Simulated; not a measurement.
**C₂H₆FSi radical: two torsions**

How does the energy of C2H6FSi, SMILES CC[SiH]F, spin multiplicity 2 change over two coordinates at once? A grid of runs gives the map.

Computed with an electronic-structure code. Level: UKS PBE0-D4/def2-SVP.

## Step 1: Where the work starts

SMILES `CC[SiH]F`, 10 atoms, charge 0, spin multiplicity 2.

Atoms are counted from 1 here; the program's logs count them from 0.

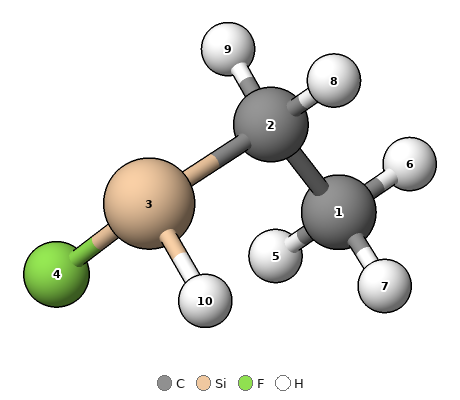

As it starts; carbon grey, silicon light orange, fluorine green, hydrogen white; atoms are numbered from 1 in the order of the file.

As a file:

```xyz
10
C2H6FSi
C    -0.45625    1.04498    0.03637
C    -0.38197   -0.39607    0.56713
Si    0.92620   -1.43565   -0.32850
F     0.60405   -1.37814   -1.94906
H    -0.71201    1.06233   -1.04223
H    -1.22669    1.63528    0.57585
H     0.51124    1.57515    0.15455
H    -0.12209   -0.41972    1.64938
H    -1.36550   -0.90651    0.47826
H     2.30613   -0.83285   -0.13876
```

This geometry comes from a loose relaxation at PBE in a small basis, which is not shown.

## Step 2: Geometry optimisation

Contents of input.yaml:

```yaml
crystal:
  periodic: [false, false, false]
  atoms:
    - { symbol: C, position_ang: [-0.456248, 1.044977, 0.036372] }
    - { symbol: C, position_ang: [-0.381974, -0.396071, 0.567135] }
    - { symbol: Si, position_ang: [0.926198, -1.435651, -0.328498] }
    - { symbol: F, position_ang: [0.604052, -1.378142, -1.949057] }
    - { symbol: H, position_ang: [-0.712015, 1.062328, -1.042232] }
    - { symbol: H, position_ang: [-1.226685, 1.635279, 0.575852] }
    - { symbol: H, position_ang: [0.511238, 1.57515, 0.154554] }
    - { symbol: H, position_ang: [-0.122095, -0.419718, 1.649377] }
    - { symbol: H, position_ang: [-1.365505, -0.906506, 0.47826] }
    - { symbol: H, position_ang: [2.306134, -0.832847, -0.138763] }
magnetization:
  spin_polarized: true
  initial_magnetization: 1
basis:
  gaussian: { orbitals: def2-SVP }
hamiltonian:
  xc: pbe0
  dispersion: d4
output:
  forces: true
relax:
  f_tol: 0.003
  max_steps: 120
```

On the command line:

```
dft run input.yaml --threads 1 --pin off --max-ram 2560MiB --backend cpu --events-out ev --progress --plain --runs-dir out
```

The program printed (excerpt; [...] marks lines left out):

```text
Warning: RAYON_NUM_THREADS=1 ignored (pool sized by the plan → 1); use --threads N
[...]
Functional definition: PBE0
[...]
968 factors; integrals over basis functions are off by at most 4.2e-4 eV
[...]
mean field -12751.83844720 eV, -468.6214194282 hartree, gradient 5.3e-5 eV, S^2 0.751340; 0 other end points of the search recorded, 0 dependent functions left out
[...]
reference -12751.83847375 eV, -468.6214204036 hartree; 21, 20 occupied and 69, 70 virtual orbitals, 968 factors
relax step   1: F+E_penalty+E_count = -12751.98861577 eV  Δ(F+E_penalty+E_count) = +0.000e0 eV  max|allowed force component| = 4.969e-1 eV/Å  Δτ_max = 0.0000 Å  (28 SCF iters, accepted)
[...]
relax step   6: F+E_penalty+E_count = -12752.00405284 eV  Δ(F+E_penalty+E_count) = -1.716e-6 eV  max|allowed force component| = 4.087e-3 eV/Å  Δτ_max = 0.0037 Å  (22 SCF iters, accepted)
[...]
relax step   7: F+E_penalty+E_count = -12752.00405468 eV  Δ(F+E_penalty+E_count) = -1.836e-6 eV  max|allowed force component| = 1.721e-3 eV/Å  Δτ_max = 0.0023 Å  (22 SCF iters, accepted)
968 factors; integrals over basis functions are off by at most 4.1e-4 eV
mean field -12751.85332381 eV, -468.6219661336 hartree, gradient 3.9e-5 eV, S^2 0.751316; 1 other end points of the search recorded, 0 dependent functions left out
[...]
reference -12751.85335038 eV, -468.6219671098 hartree; 21, 20 occupied and 69, 70 virtual orbitals, 968 factors
Total energy: -12752.00408124 eV, -468.6275063669 hartree
Atom 0 at    -0.455060     1.039361     0.035658 Å, force     0.000338    -0.001721    -0.000996 eV/Å
Atom 1 at    -0.373650    -0.392984     0.565112 Å, force     0.000285    -0.000361     0.000307 eV/Å
Atom 2 at     0.920443    -1.425234    -0.327468 Å, force     0.000361     0.000768     0.000350 eV/Å
Atom 3 at     0.595012    -1.358297    -1.930579 Å, force     0.000169    -0.000205    -0.000552 eV/Å
Atom 4 at    -0.702439     1.053211    -1.036541 Å, force    -0.000441     0.000498    -0.000134 eV/Å
Atom 5 at    -1.228267     1.618853     0.565016 Å, force     0.000307     0.000284     0.000088 eV/Å
Atom 6 at     0.500411     1.573037     0.160123 Å, force     0.000067     0.000615     0.000675 eV/Å
Atom 7 at    -0.120723    -0.409572     1.640116 Å, force     0.000124     0.000027    -0.000376 eV/Å
Atom 8 at    -1.348894    -0.900638     0.474080 Å, force    -0.000186     0.000193     0.000421 eV/Å
Atom 9 at     2.296267    -0.848938    -0.142517 Å, force    -0.001024    -0.000097     0.000216 eV/Å
Dipole moment:    -0.097215     0.107323     0.358004 e Å
```

Run time: 39 s. Hardware: 1 thread of Arm Neoverse V1, shared host; peak memory 0.23 GiB.

Relaxation path:

```tsv
step	energy from step 1 (eV)	largest force component (eV/Å)
1	0.0000	0.4969
2	-0.0130	0.2816
3	-0.0154	0.0283
4	-0.0154	0.0040
5	-0.0154	0.0032
6	-0.0154	0.0041
7	-0.0154	0.0017
```

Bonds that changed most:

```tsv
bond	before (Å)	after (Å)	change (Å)
Si3–F4	1.653	1.637	-0.016
C2–Si3	1.896	1.881	-0.015
Si3–H10	1.518	1.503	-0.015
C2–H8	1.113	1.104	-0.009
C1–H6	1.110	1.102	-0.009
C2–H9	1.112	1.103	-0.008
C1–C2	1.537	1.529	-0.008
C1–H5	1.109	1.100	-0.008
```

## Step 3: The grid

The axes are (1) dihedral C1–C2–Si3–F4: 12 values from −180 to 150 °, periodic; (2) dihedral H5–C1–C2–Si3: 11 values from −31 to 149 °.

Nothing else is relaxed (all other coordinates rigid). Energies count from the relaxed molecule at the same level. Points are written as (first, second).

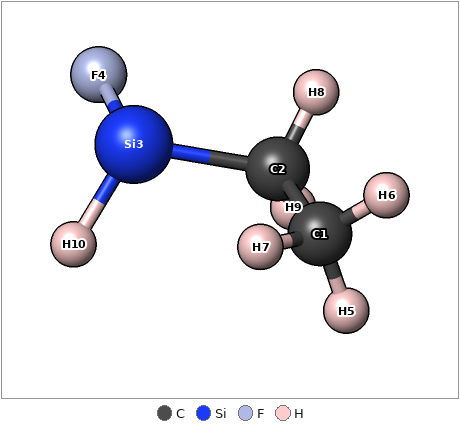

The geometry at (−180°, 113°).

Of the runs on the grid, 3 are shown in the steps below; the others differ only in the two coordinates.

## Step 4: Grid point (−60°, 59°)

Contents of input.yaml:

```yaml
crystal:
  periodic: [false, false, false]
  atoms:
    - { symbol: C, position_ang: [-0.45506, 1.039361, 0.035658] }
    - { symbol: C, position_ang: [-0.37365, -0.392984, 0.565112] }
    - { symbol: Si, position_ang: [0.91619, -1.426995, -0.331577] }
    - { symbol: F, position_ang: [0.505892, -1.474716, -1.915789] }
    - { symbol: H, position_ang: [-0.702439, 1.053211, -1.036541] }
    - { symbol: H, position_ang: [-1.228267, 1.618853, 0.565016] }
    - { symbol: H, position_ang: [0.500411, 1.573037, 0.160123] }
    - { symbol: H, position_ang: [-0.117163, -0.409682, 1.639271] }
    - { symbol: H, position_ang: [-1.349816, -0.899453, 0.477427] }
    - { symbol: H, position_ang: [2.273453, -0.785521, -0.256989] }
magnetization:
  spin_polarized: true
  initial_magnetization: 1
basis:
  gaussian: { orbitals: def2-SVP }
hamiltonian:
  xc: pbe0
  dispersion: d4
output:
  forces: true
```

On the command line:

```
dft run input.yaml --threads 1 --pin off --max-ram 2560MiB --backend cpu --events-out ev --progress --plain --runs-dir out
```

The program printed (excerpt; [...] marks lines left out):

```text
Warning: RAYON_NUM_THREADS=1 ignored (pool sized by the plan → 1); use --threads N
[...]
Functional definition: PBE0
[...]
900 factors; integrals over basis functions are off by at most 1.6e-3 eV
[...]
mean field -12751.85225120 eV, -468.6219267158 hartree, gradient 6.8e-5 eV, S^2 0.751317; 0 other end points of the search recorded, 0 dependent functions left out
[...]
reference -12751.85227781 eV, -468.6219276937 hartree; 21, 20 occupied and 69, 70 virtual orbitals, 900 factors
Total energy: -12752.00285924 eV, -468.6274614591 hartree
Atom 0 at    -0.455060     1.039361     0.035658 Å, force     0.003585    -0.004006     0.002941 eV/Å
Atom 1 at    -0.373650    -0.392984     0.565112 Å, force     0.023668     0.007443     0.017250 eV/Å
Atom 2 at     0.916190    -1.426995    -0.331577 Å, force    -0.026872    -0.010914    -0.018327 eV/Å
Atom 3 at     0.505892    -1.474716    -1.915789 Å, force     0.009000     0.005496    -0.002257 eV/Å
Atom 4 at    -0.702439     1.053211    -1.036541 Å, force    -0.007303     0.002887    -0.004751 eV/Å
Atom 5 at    -1.228267     1.618853     0.565016 Å, force    -0.001946     0.002714    -0.002502 eV/Å
Atom 6 at     0.500411     1.573037     0.160123 Å, force    -0.001513    -0.001187     0.000139 eV/Å
Atom 7 at    -0.117163    -0.409682     1.639271 Å, force    -0.007061     0.014135     0.001245 eV/Å
Atom 8 at    -1.349816    -0.899453     0.477427 Å, force     0.009265    -0.015162    -0.002650 eV/Å
Atom 9 at     2.273453    -0.785521    -0.256989 Å, force    -0.000822    -0.001406     0.008913 eV/Å
Dipole moment:    -0.081087     0.128098     0.357553 e Å
```

Wall time 5.4 s (1 thread of Arm Neoverse V1, shared host); peak memory 0.21 GiB.

On the map this point reads 1.2 meV.

## Step 5: Point (−180°, 113°)

Contents of input.yaml:

```yaml
crystal:
  periodic: [false, false, false]
  atoms:
    - { symbol: C, position_ang: [-0.45506, 1.039361, 0.035658] }
    - { symbol: C, position_ang: [-0.37365, -0.392984, 0.565112] }
    - { symbol: Si, position_ang: [1.369546, -0.881438, 1.07462] }
    - { symbol: F, position_ang: [1.317778, -2.424814, 1.618367] }
    - { symbol: H, position_ang: [-0.702439, 1.053211, -1.036541] }
    - { symbol: H, position_ang: [-1.228267, 1.618853, 0.565016] }
    - { symbol: H, position_ang: [0.500411, 1.573037, 0.160123] }
    - { symbol: H, position_ang: [-1.023362, -0.532118, 1.44738] }
    - { symbol: H, position_ang: [-0.730516, -1.111697, -0.191986] }
    - { symbol: H, position_ang: [2.302414, -0.870709, -0.103878] }
magnetization:
  spin_polarized: true
  initial_magnetization: 1
basis:
  gaussian: { orbitals: def2-SVP }
hamiltonian:
  xc: pbe0
  dispersion: d4
output:
  forces: true
```

On the command line:

```
dft run input.yaml --threads 1 --pin off --max-ram 2560MiB --backend cpu --events-out ev --progress --plain --runs-dir out
```

The program printed (excerpt; [...] marks lines left out):

```text
Warning: RAYON_NUM_THREADS=1 ignored (pool sized by the plan → 1); use --threads N
[...]
Functional definition: PBE0
[...]
900 factors; integrals over basis functions are off by at most 1.6e-3 eV
[...]
mean field -12751.72412677 eV, -468.6172182297 hartree, gradient 6.0e-5 eV, S^2 0.751306; 0 other end points of the search recorded, 0 dependent functions left out
[...]
reference -12751.72415337 eV, -468.6172192072 hartree; 21, 20 occupied and 69, 70 virtual orbitals, 900 factors
Total energy: -12751.87045275 eV, -468.6225956103 hartree
Atom 0 at    -0.455060     1.039361     0.035658 Å, force    -0.053650     0.069204    -0.018802 eV/Å
Atom 1 at    -0.373650    -0.392984     0.565112 Å, force    -0.089180    -0.060719     0.189661 eV/Å
Atom 2 at     1.369546    -0.881438     1.074620 Å, force    -0.125295    -0.250636    -0.107226 eV/Å
Atom 3 at     1.317778    -2.424814     1.618367 Å, force     0.054134     0.044538     0.028915 eV/Å
Atom 4 at    -0.702439     1.053211    -1.036541 Å, force     0.048385     0.073554     0.041014 eV/Å
Atom 5 at    -1.228267     1.618853     0.565016 Å, force     0.088035     0.024655    -0.086603 eV/Å
Atom 6 at     0.500411     1.573037     0.160123 Å, force    -0.024849     0.201453    -0.055771 eV/Å
Atom 7 at    -1.023362    -0.532118     1.447380 Å, force     0.028257    -0.043399    -0.074078 eV/Å
Atom 8 at    -0.730516    -1.111697    -0.191986 Å, force     0.043812    -0.127867     0.072421 eV/Å
Atom 9 at     2.302414    -0.870709    -0.103878 Å, force     0.030349     0.069218     0.010468 eV/Å
Dipole moment:    -0.186818     0.330705    -0.138910 e Å
```

Wall time 5.5 s (1 thread of Arm Neoverse V1, shared host); peak memory 0.21 GiB.

On the map this point reads 134 meV.

## Step 6: Grid point (−30°, −31°)

Contents of input.yaml:

```yaml
crystal:
  periodic: [false, false, false]
  atoms:
    - { symbol: C, position_ang: [-0.45506, 1.039361, 0.035658] }
    - { symbol: C, position_ang: [-0.37365, -0.392984, 0.565112] }
    - { symbol: Si, position_ang: [-1.532836, -1.567957, -0.336355] }
    - { symbol: F, position_ang: [-2.829889, -0.704041, -0.838007] }
    - { symbol: H, position_ang: [-0.702439, 1.053211, -1.036541] }
    - { symbol: H, position_ang: [-1.228267, 1.618853, 0.565016] }
    - { symbol: H, position_ang: [0.500411, 1.573037, 0.160123] }
    - { symbol: H, position_ang: [0.648028, -0.800374, 0.464666] }
    - { symbol: H, position_ang: [-0.610259, -0.426896, 1.64213] }
    - { symbol: H, position_ang: [-0.884633, -2.128594, -1.571156] }
magnetization:
  spin_polarized: true
  initial_magnetization: 1
basis:
  gaussian: { orbitals: def2-SVP }
hamiltonian:
  xc: pbe0
  dispersion: d4
output:
  forces: true
```

On the command line:

```
dft run input.yaml --threads 1 --pin off --max-ram 2560MiB --backend cpu --events-out ev --progress --plain --runs-dir out
```

The program printed (excerpt; [...] marks lines left out):

```text
Warning: RAYON_NUM_THREADS=1 ignored (pool sized by the plan → 1); use --threads N
[...]
Functional definition: PBE0
[...]
900 factors; integrals over basis functions are off by at most 1.6e-3 eV
[...]
mean field -12751.76288159 eV, -468.6186424430 hartree, gradient 6.2e-5 eV, S^2 0.751291; 0 other end points of the search recorded, 0 dependent functions left out
[...]
reference -12751.76290835 eV, -468.6186434266 hartree; 21, 20 occupied and 69, 70 virtual orbitals, 900 factors
Total energy: -12751.91403901 eV, -468.6241973759 hartree
Atom 0 at    -0.455060     1.039361     0.035658 Å, force    -0.002083     0.081580    -0.066906 eV/Å
Atom 1 at    -0.373650    -0.392984     0.565112 Å, force    -0.016548    -0.010944     0.256694 eV/Å
Atom 2 at    -1.532836    -1.567957    -0.336355 Å, force     0.008447    -0.101220    -0.045468 eV/Å
Atom 3 at    -2.829889    -0.704041    -0.838007 Å, force    -0.006363    -0.015011     0.017036 eV/Å
Atom 4 at    -0.702439     1.053211    -1.036541 Å, force     0.026228     0.167718    -0.028275 eV/Å
Atom 5 at    -1.228267     1.618853     0.565016 Å, force    -0.005822    -0.071685    -0.131250 eV/Å
Atom 6 at     0.500411     1.573037     0.160123 Å, force    -0.026420    -0.011776     0.046972 eV/Å
Atom 7 at     0.648028    -0.800374     0.464666 Å, force    -0.063205    -0.089443    -0.029980 eV/Å
Atom 8 at    -0.610259    -0.426896     1.642130 Å, force     0.113821     0.028697     0.007875 eV/Å
Atom 9 at    -0.884633    -2.128594    -1.571156 Å, force    -0.028056     0.022085    -0.026698 eV/Å
Dipole moment:     0.334957     0.005221     0.191641 e Å
```

Wall time 5.5 s (1 thread of Arm Neoverse V1, shared host); peak memory 0.21 GiB.

Energy on the map's scale: 90 meV.

## Step 7: Energy over the grid

132 points were computed. Energies in meV, from the relaxed molecule at the same level:

```tsv
dihedral H5–C1–C2–Si3 (°) ↓, dihedral C1–C2–Si3–F4 (°) →	−180	−150	−120	−90	−60	−30	0	30	60	90	120	150
149	76	101	141	112	67	84	124	106	87	123	159	123
131	124	144	187	162	120	135	171	149	135	174	213	178
113	134	146	187	166	129	147	177	148	133	177	219	189
95	97	105	141	120	85	108	138	103	82	128	172	147
77	46	56	86	63	26	51	86	53	26	68	111	89
59	21	39	69	41	1	24	64	38	11	48	86	60
41	44	68	103	73	29	49	90	70	47	83	118	86
23	95	119	161	133	88	104	143	125	107	144	181	145
5	134	152	195	172	131	146	180	156	142	182	223	189
−13	127	138	177	156	120	140	170	137	121	166	209	181
−31	80	89	122	101	65	90	121	85	62	107	152	128
```

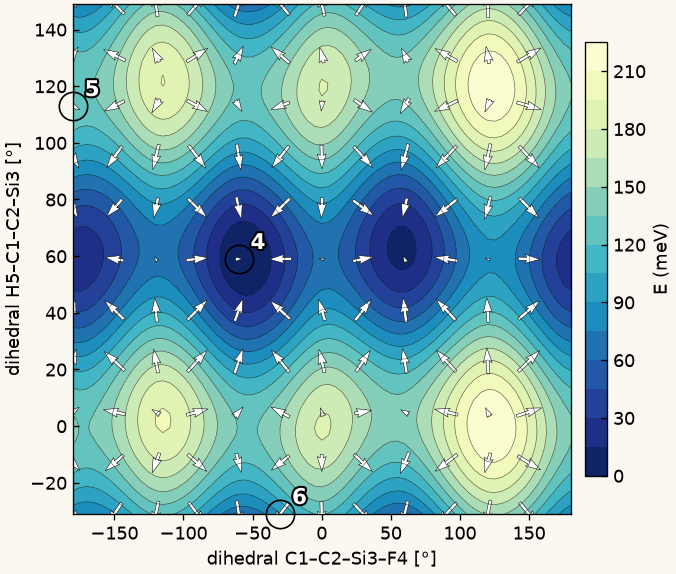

The map; numbers mark the steps of this session that print a point's run. The picture shows filled contours, arrows along the force (downhill), longer where it is stronger. Between grid points the surface is interpolated.

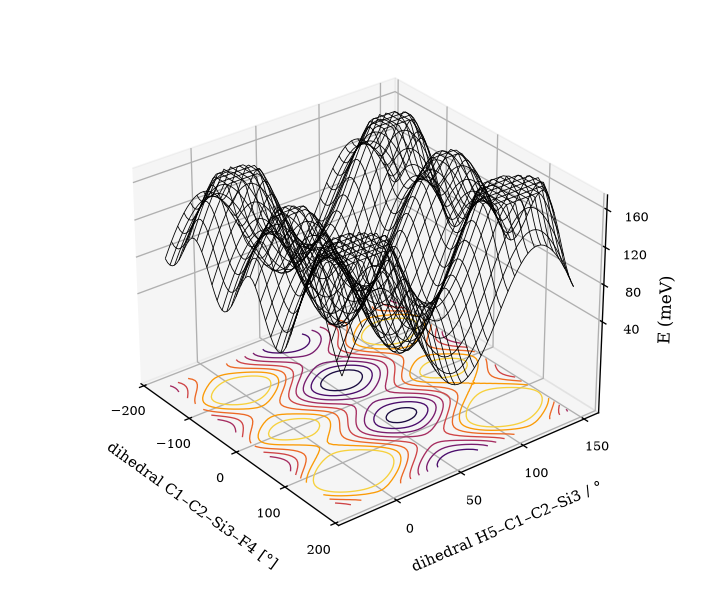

The same map in relief. The picture shows a relief with its contours projected below, the highest walls cut off. Between grid points the surface is interpolated.

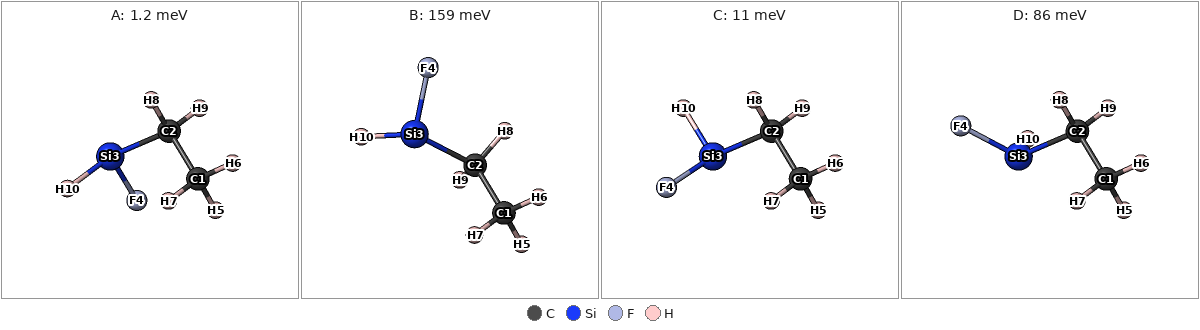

Structures on the grid, at one scale: A at (−60°, 59°); B at (120°, 149°); C at (60°, 59°); D at (120°, 59°).

On the same grid, largest force on an atom (eV/Å):

```csv
"dihedral H5–C1–C2–Si3 (°) ↓, dihedral C1–C2–Si3–F4 (°) →",−180,−150,−120,−90,−60,−30,0,30,60,90,120,150
149,0.25,0.24,0.29,0.26,0.18,0.22,0.28,0.18,0.27,0.39,0.39,0.30
131,0.26,0.25,0.30,0.29,0.29,0.28,0.30,0.20,0.27,0.42,0.43,0.35
113,0.30,0.29,0.32,0.29,0.29,0.31,0.29,0.23,0.24,0.41,0.44,0.37
95,0.31,0.30,0.32,0.29,0.17,0.26,0.26,0.20,0.21,0.37,0.42,0.36
77,0.28,0.28,0.29,0.25,0.09,0.18,0.23,0.18,0.22,0.33,0.37,0.32
59,0.27,0.26,0.28,0.20,0.03,0.16,0.23,0.19,0.25,0.33,0.34,0.28
41,0.29,0.28,0.31,0.25,0.11,0.21,0.26,0.17,0.24,0.36,0.36,0.28
23,0.28,0.27,0.32,0.30,0.24,0.22,0.29,0.19,0.27,0.41,0.41,0.32
5,0.28,0.27,0.31,0.30,0.32,0.31,0.30,0.24,0.27,0.42,0.44,0.36
−13,0.31,0.30,0.32,0.30,0.27,0.32,0.28,0.22,0.23,0.40,0.44,0.37
−31,0.30,0.30,0.31,0.28,0.17,0.26,0.27,0.19,0.20,0.35,0.40,0.35
```

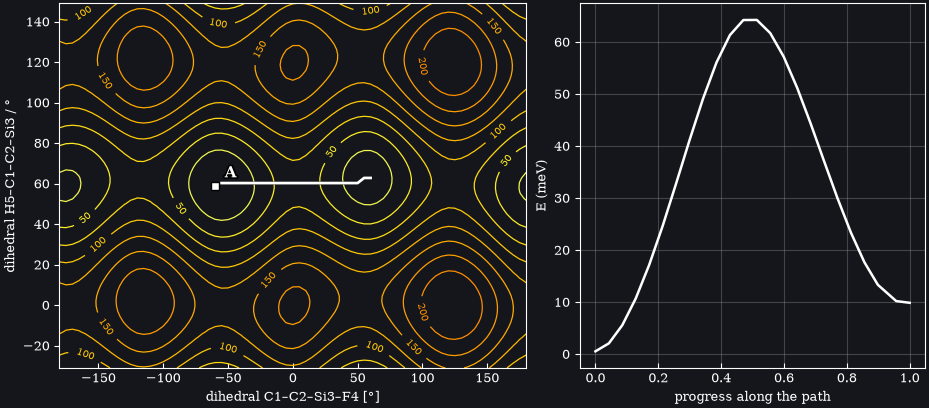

The easiest path on the interpolated surface, from its minimum near A. Drawn: contour lines labelled in meV, a line along the lowest path, the energy along the path at the right. Between grid points the surface is interpolated.

## Step 8: What came out

| quantity | value |
| --- | --- |
| lowest point | (−60°, 59°), 1.2 meV |
| highest computed point | (120°, 5°), 221 meV above the lowest |
| largest force on an atom (eV/Å) | 0.03 at (−60°, 59°) to 0.44 at (120°, 113°); 0.03 at the lowest point |
| time for the whole task | 13 min on 1 thread, shared host |

What this shows: The lowest computed point is at (−60°, 59°), 1.2 meV from the relaxed molecule at the same level. There are further wells near (60°, 59°) (10 meV above the lowest at that grid point); (−180°, 59°) (20 meV above the lowest at that grid point). The highest computed point, (120°, 5°), lies 221 meV above the lowest. On the interpolated surface the easiest way out of the lowest well to the well at (60°, 59°) passes a barrier of about 64 meV. Round the minimum the two coordinates are nearly uncoupled.
